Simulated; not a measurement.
# Distances in amorphous Ge₂Sb₂Te₅

Amorphous Ge₂Sb₂Te₅ at 6.21 g/cm³. 72 atoms were held at 1400 K for 1.05 ps with the machine-learned potential MACE-MP-0b2 and cooled to 300 K within 4 ps, a quench that leaves the atoms little time to order. After that the atoms were relaxed with PBE+D3(BJ) in the fixed cell. The density was set from the start. g(r) compares the number of pairs at each distance with that of a uniform spread of atoms, here smoothed by 0.05 Å.

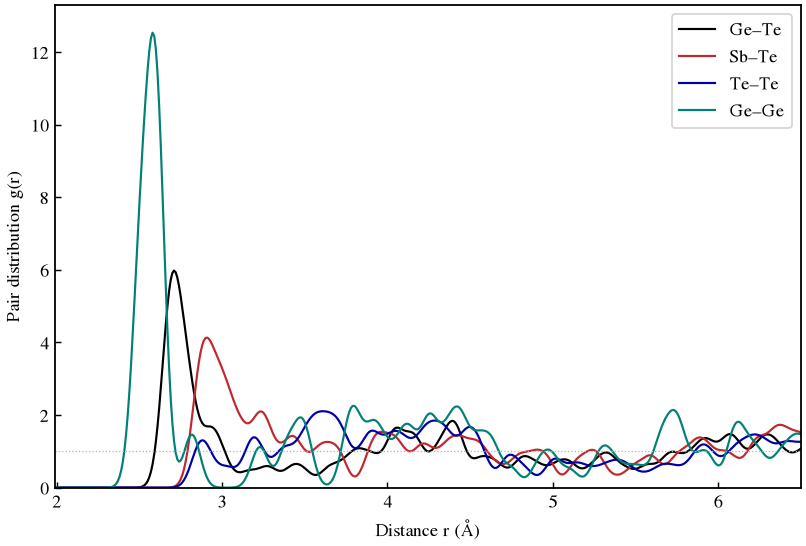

g(r) of Ge–Te peaks at 2.7 Å. Counted to 3.2 Å, a Ge atom has 2.6 Te neighbours on average, and 0.1 Å less or more makes that 2.4 or 2.7. g(r) of Sb–Te peaks at 2.9 Å. The first shell has no sharp end: counted to 3.8 Å, a Sb atom has 4.4 Te neighbours on average, and 0.1 Å less or more makes that 4.1 or 4.6. Beyond 6.5 Å, half the width of the box, the cell's own copies would show.

Values given without a source come from calculations.

The run (relaxation of atoms, PBE+D3(BJ), Ge2Sb2Te5, 72 atoms, k-mesh 1×1×1, cutoff 420 eV) took 9.1 min on 4 threads of Arm Neoverse V1, shared host.
